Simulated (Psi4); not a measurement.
**Run report: SiPH$_{5}$O$_{2}$, single-point calculation**

SiPH$_{5}$O$_{2}$, computed with PBE/def2-SVPD, RKS (Psi4 1.11).

The geometry comes from this level: PBE0-D4/def2-TZVP.

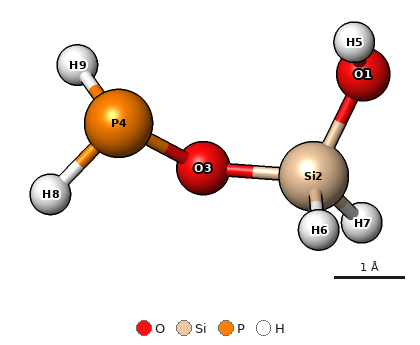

Figure 1. The structure as given in the input (ball-and-stick view, seen at a tilt; atoms are numbered from 1 in the order of the input). Bond lengths as drawn: H–O 0.96 Å, H–P 1.42 Å, H–Si 1.47 to 1.49 Å, O–P 1.65 Å and O–Si 1.64 to 1.65 Å.

**Input file (h5o2psi.inp)**
```
memory 1600 MB

molecule {
  0 1
  O     -0.307900     1.144300    -1.642900
  Si     0.817700     0.562000    -0.606400
  O      0.302400    -0.778100     0.201800
  P     -0.942200    -0.834900     1.277600
  H     -0.998700     1.706900    -1.290600
  H      1.170600     1.605300     0.391300
  H      1.964500     0.123500    -1.421100
  H     -0.305900    -1.590900     2.302600
  H     -1.612000    -1.984300     0.770600
  symmetry c1
}

set basis def2-SVPD
set scf_type df
set guess core

energy("pbe")
print_variables()
```

Launch command:
```bash
psi4 -i h5o2psi.inp -o h5o2psi.out -n 1
```

**Output**
```
Psi4 1.11 release

   => Loading Basis Set <=

    Name: DEF2-SVPD
    Role: ORBITAL
    Keyword: BASIS

         ---------------------------------------------------------
                                   SCF
                              RKS Reference
                        1 Threads,   1525 MiB Core
         ---------------------------------------------------------

  ==> Geometry <==

    Molecular point group: c1
    Full point group: C1

    Geometry (in Angstrom), charge = 0, multiplicity = 1:

       Center              X                  Y                   Z               Mass
    ------------   -----------------  -----------------  -----------------  -----------------
         O           -0.243568566795     1.190353672458    -1.646184960174    15.994914619570
         SI           0.882031433205     0.608053672458    -0.609684960174    27.976926534650
         O            0.366731433205    -0.732046327542     0.198515039826    15.994914619570
         P           -0.877868566795    -0.788846327542     1.274315039826    30.973761998420
         H           -0.934368566795     1.752953672458    -1.293884960174     1.007825032230
         H            1.234931433205     1.651353672458     0.388015039826     1.007825032230
         H            2.028831433205     0.169553672458    -1.424384960174     1.007825032230
         H           -0.241568566795    -1.544846327542     2.299315039826     1.007825032230
         H           -1.547668566795    -1.938246327542     0.767315039826     1.007825032230

  Running in c1 symmetry.

  Rotational constants: A =      0.37122  B =      0.08085  C =      0.07130 [cm^-1]
  Rotational constants: A =  11128.77013  B =   2423.90214  C =   2137.53081 [MHz]
  Nuclear repulsion =  233.152845558399036

  Charge       = 0
  Multiplicity = 1
  Electrons    = 50
  Nalpha       = 25
  Nbeta        = 25

  ==> Algorithm <==

  SCF Algorithm Type is DF.
  DIIS enabled.
  MOM disabled.
  Fractional occupation disabled.
  Guess Type is CORE.
  Energy threshold   = 1.00e-06
  Density threshold  = 1.00e-06
  Integral threshold = 1.00e-12

  ==> Primary Basis <==

  Basis Set: DEF2-SVPD
    Blend: DEF2-SVPD
    Number of shells: 58
    Number of basis functions: 134
    Number of Cartesian functions: 142
    Spherical Harmonics?: true
    Max angular momentum: 2

  ==> DFT Potential <==

   => LibXC <=

    Version 7.1.2

   => Composite Functional: PBE <=

    PBE GGA Exchange-Correlation Functional

    Deriv               =              1
    GGA                 =           TRUE
    Meta                =          FALSE

    Exchange Hybrid     =          FALSE
    MP2 Hybrid          =          FALSE

   => Exchange Functionals <=

    1.0000     XC_GGA_X_PBE

   => Correlation Functionals <=

    1.0000     XC_GGA_C_PBE

   => LibXC Density Thresholds  <==

    XC_GGA_C_PBE:  1.00E-12
    XC_GGA_X_PBE:  1.00E-15

   => Molecular Quadrature <=

    Radial Scheme          =       TREUTLER
    Pruning Scheme         =           NONE
    Nuclear Scheme         =       TREUTLER

    Blocking Scheme        =         OCTREE
    BS radius alpha        =              1
    Pruning alpha          =              1
    Radial Points          =             75
    Spherical Points       =            302
    Total Points           =         195409
    Total Blocks           =           1509
    Max Points             =            256
    Max Functions          =            132
    Weights Tolerance      =       1.00E-15

   => Loading Basis Set <=

    Name: (DEF2-SVPD AUX)
    Role: JKFIT
    Keyword: DF_BASIS_SCF

  ==> Integral Setup <==

  DFHelper Memory: AOs need 0.071 GiB; user supplied 0.480 GiB.
  SCF_SUBTYPE=INCORE selected. In-core MEM_DF algorithm will be used.
  Using in-core AOs.

  ==> MemDFJK: Density-Fitted J/K Matrices <==

    J tasked:                   Yes
    K tasked:                    No
    wK tasked:                   No
    Memory [MiB]:               491
    Algorithm:                 Core
    Schwarz Cutoff:           1E-12
    Mask sparsity (%):       1.5148
    Fitting Condition:        1E-10

   => Auxiliary Basis Set <=

  Basis Set: (DEF2-SVPD AUX)
    Blend: DEF2-UNIVERSAL-JKFIT
    Number of shells: 156
    Number of basis functions: 500
    Number of Cartesian functions: 596
    Spherical Harmonics?: true
    Max angular momentum: 4

  Cached 100.0% of DFT collocation blocks in 0.638 [GiB].

  Minimum eigenvalue in the overlap matrix is 3.4258604224E-04.
  Reciprocal condition number of the overlap matrix is 4.1164453396E-05.
    Using symmetric orthogonalization.

  ==> Pre-Iterations <==

  SCF Guess: Core (One-Electron) Hamiltonian.

   -------------------------------------------------------
    Irrep   Nso     Nmo     Nalpha   Nbeta   Ndocc  Nsocc
   -------------------------------------------------------
     A        134     134      25      25      25       0
   -------------------------------------------------------
    Total     134     134      25      25      25       0
   -------------------------------------------------------

  ==> Iterations <==

                           Total Energy        Delta E     RMS |[F,P]|

   @DF-RKS iter   1:  -753.57863689786211   -7.53579e+02   4.19093e-02 DIIS/ADIIS
   @DF-RKS iter   2:  -745.43928563166185    8.13935e+00   3.62378e-02 DIIS/ADIIS
   @DF-RKS iter   3:  -780.65145354216031   -3.52122e+01   1.78901e-02 DIIS/ADIIS
   @DF-RKS iter   4:  -782.59335220410480   -1.94190e+00   1.10172e-02 DIIS/ADIIS
   @DF-RKS iter   5:  -783.14632597359355   -5.52974e-01   7.80886e-03 DIIS/ADIIS
   @DF-RKS iter   6:  -783.44675367694435   -3.00428e-01   4.54486e-03 DIIS/ADIIS
   @DF-RKS iter   7:  -783.59432882177691   -1.47575e-01   7.21329e-04 DIIS/ADIIS
   @DF-RKS iter   8:  -783.59815662439360   -3.82780e-03   4.13286e-04 DIIS/ADIIS
   @DF-RKS iter   9:  -783.59941699311082   -1.26037e-03   1.15807e-04 DIIS/ADIIS
   @DF-RKS iter  10:  -783.59952559200656   -1.08599e-04   2.47269e-05 DIIS
   @DF-RKS iter  11:  -783.59953023616890   -4.64416e-06   6.12462e-06 DIIS
   @DF-RKS iter  12:  -783.59953065525553   -4.19087e-07   1.08762e-06 DIIS
   @DF-RKS iter  13:  -783.59953066760534   -1.23498e-08   1.40829e-07 DIIS
  Energy and wave function converged.

  ==> Post-Iterations <==

   Electrons on quadrature grid:
      Ntotal   =   49.9999815224 ; deviation = -1.848e-05

    Orbital Energies [Eh]
    ---------------------

    Doubly Occupied:

       1A    -76.341568     2A    -65.459209     3A    -18.781840
       4A    -18.779414     5A     -6.346984     6A     -5.101637
       7A     -4.572086     8A     -4.567615     9A     -4.563127
      10A     -3.518368    11A     -3.516550    12A     -3.514524
      13A     -0.934748    14A     -0.915342    15A     -0.596354
      16A     -0.517258    17A     -0.445905    18A     -0.406735
      19A     -0.389248    20A     -0.368134    21A     -0.335447
      22A     -0.310323    23A     -0.289316    24A     -0.274418
      25A     -0.224208

    Virtual:

      26A     -0.047386    27A     -0.021393    28A     -0.004271
      29A      0.007790    30A      0.025152    31A      0.034744
      32A      0.042537    33A      0.063306    34A      0.069017
      35A      0.088424    36A      0.098427    37A      0.119093
      38A      0.121083    39A      0.129700    40A      0.134517
      41A      0.143276    42A      0.150045    43A      0.163480
      44A      0.180314    45A      0.191903    46A      0.207888
      47A      0.215022    48A      0.225539    49A      0.230154
      50A      0.233069    51A      0.255367    52A      0.268251
      53A      0.275074    54A      0.283343    55A      0.287786
      56A      0.298370    57A      0.313841    58A      0.327236
      59A      0.335356    60A      0.358353    61A      0.366324
      62A      0.368290    63A      0.374620    64A      0.380933
      65A      0.397987    66A      0.408663    67A      0.419592
      68A      0.435343    69A      0.470610    70A      0.481553
      71A      0.500861    72A      0.508260    73A      0.524519
      74A      0.539821    75A      0.562099    76A      0.579920
      77A      0.594990    78A      0.600878    79A      0.623959
      80A      0.641966    81A      0.660295    82A      0.672885
      83A      0.698412    84A      0.740475    85A      0.764407
      86A      0.777224    87A      0.793351    88A      0.815345
      89A      0.827253    90A      0.864338    91A      0.889239
      92A      0.924024    93A      0.941827    94A      0.962671
      95A      0.978964    96A      1.022085    97A      1.037201
      98A      1.057571    99A      1.092279   100A      1.140330
     101A      1.161041   102A      1.247969   103A      1.301182
     104A      1.312916   105A      1.365061   106A      1.535440
     107A      1.560389   108A      1.576619   109A      1.607569
     110A      1.640420   111A      1.712384   112A      1.728413
     113A      1.747226   114A      1.764608   115A      1.790581
     116A      1.824333   117A      1.844271   118A      1.936692
     119A      1.973927   120A      2.052755   121A      2.136356
     122A      2.165754   123A      2.236261   124A      2.249849
     125A      2.741572   126A      2.753282   127A      2.775227
     128A      2.798412   129A      2.848282   130A      2.926843
     131A      3.005863   132A      3.047554   133A      3.133495
     134A      3.755404

    Final Occupation by Irrep:
              A
    DOCC [    25 ]
    NA   [    25 ]
    NB   [    25 ]

  @DF-RKS Final Energy:  -783.59953066760534

   => Energetics <=

    Nuclear Repulsion Energy =            233.1528455583990365
    One-Electron Energy =               -1546.8128500971292851
    Two-Electron Energy =                 592.8199512121991575
    DFT Exchange-Correlation Energy =     -62.7594773410743016
    Empirical Dispersion Energy =           0.0000000000000000
    VV10 Nonlocal Energy =                  0.0000000000000000
    Total Energy =                       -783.5995306676053360

Computation Completed

Properties will be evaluated at   0.000000,   0.000000,   0.000000 [a0]

Properties computed using the SCF density matrix

 Multipole Moments:

 ------------------------------------------------------------------------------------
     Multipole            Electronic (a.u.)      Nuclear  (a.u.)        Total (a.u.)
 ------------------------------------------------------------------------------------

 L = 1.  Multiply by 2.5417464519 to convert [e a0] to [Debye]
 Dipole X            :         -1.5654489            1.3339041           -0.2315447
 Dipole Y            :         -0.6373094            0.8263463            0.1890369
 Dipole Z            :          0.8392345           -0.5023799            0.3368545
 Magnitude           :                                                    0.4503542

 ------------------------------------------------------------------------------------

	total time  =          8 seconds =       0.13 minutes

  Variable Map:
  ----------------------------------------------------------------------------
  "CURRENT ENERGY"              =>    -783.599530667605
  "CURRENT REFERENCE ENERGY"    =>    -783.599530667605
  "DD SOLVATION ENERGY"         =>       0.000000000000
  "DFT FUNCTIONAL TOTAL ENERGY" =>    -783.599530667605
  "DFT TOTAL ENERGY"            =>    -783.599530667605
  "DFT VV10 ENERGY"             =>       0.000000000000
  "DFT XC ENERGY"               =>     -62.759477341074
  "GRID ELECTRONS ALPHA"        =>      24.999990761203
  "GRID ELECTRONS BETA"         =>      24.999990761203
  "GRID ELECTRONS TOTAL"        =>      49.999981522406
  "NUCLEAR REPULSION ENERGY"    =>     233.152845558399
  "ONE-ELECTRON ENERGY"         =>   -1546.812850097129
  "PCM POLARIZATION ENERGY"     =>       0.000000000000
  "PE ENERGY"                   =>       0.000000000000
  "SCF ITERATION ENERGY"        =>    -783.599530667605
  "SCF ITERATIONS"              =>      13.000000000000
  "SCF TOTAL ENERGY"            =>    -783.599530667605
  "TWO-ELECTRON ENERGY"         =>     592.819951212199
  "XC GRID RADIAL POINTS"       =>      75.000000000000
  "XC GRID SPHERICAL POINTS"    =>     302.000000000000
  "XC GRID TOTAL POINTS"        =>  195409.000000000000

  Array Variable Map:
  ----------------------------------------------------------------------------
  "CURRENT DIPOLE"              =>      -0.231544744565 ... 0.336854523839 1 by 3
  "SCF DIPOLE"                  =>      -0.231544744565 ... 0.336854523839 1 by 3
  "SCF TOTAL ENERGIES"          =>    -753.578636897862 ... -783.599530667605 1 by 13

    Psi4 run time: 0:00:08.32
```

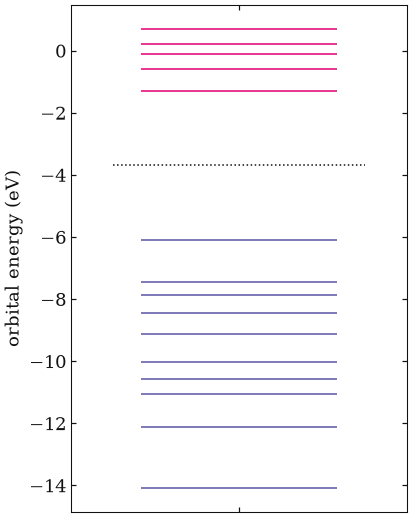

Figure 2. Orbital energies near the frontier; the dotted line parts filled from empty levels, and levels within 0.02 eV of each other stand side by side. Highest filled −6.10 eV, lowest empty −1.29 eV, 4.81 eV apart.

**Key numbers**

```tsv
quantity	value
outcome	converged
total energy	−783.599531 hartree
basis functions	134
HOMO	−6.10 eV
LUMO	−1.29 eV
dipole moment	1.14 D
hardware	1 thread of Intel Xeon (Granite Rapids), 16 GiB of memory available, shared host
wall time	9.3 s
peak memory	0.93 GiB
```
